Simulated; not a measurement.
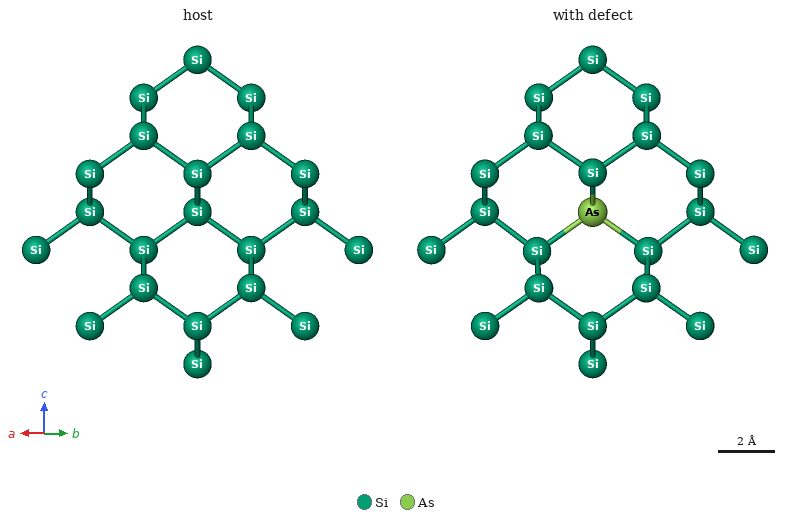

Left: perfect Si. Right: the same region with one point defect, after relaxing the atoms in a supercell of 64 sites. The picture is a ball-and-stick view of the atoms within 6.0 Å of one point, in a slice 4.2 Å thick across the line of sight, seen along [110].

All numbers below come from an electronic-structure code, DFT, PBEsol, PAW, plane waves. Set-up: plane-wave cutoff 420 eV; k-point mesh 1 × 1 × 1; mesh shifted by (0.25, 0.25, 0.25); collinear spin. Fermi-Dirac smearing of 0.01 eV. The axes drawn are those of the host's conventional cell.

> What kind of defect was made?

A silicon atom is replaced by arsenic.

The charge state of the cell is 0.

> What does the relaxation do around it?

In the host the Si atom has 4 Si at 2.35 Å; the As atom ends with 4 Si at 2.43 Å. Of the host's atoms, a silicon atom moves furthest from its site, by 0.08 Å. The cell's net moment is 0.98 μB.

The PBEsol relaxation behind this (64 atoms in its input) needed 11 s on one NVIDIA H100 GPU, with 2 threads of AMD EPYC 7R13. The machine was shared, so the time is rough. The program was a development build.
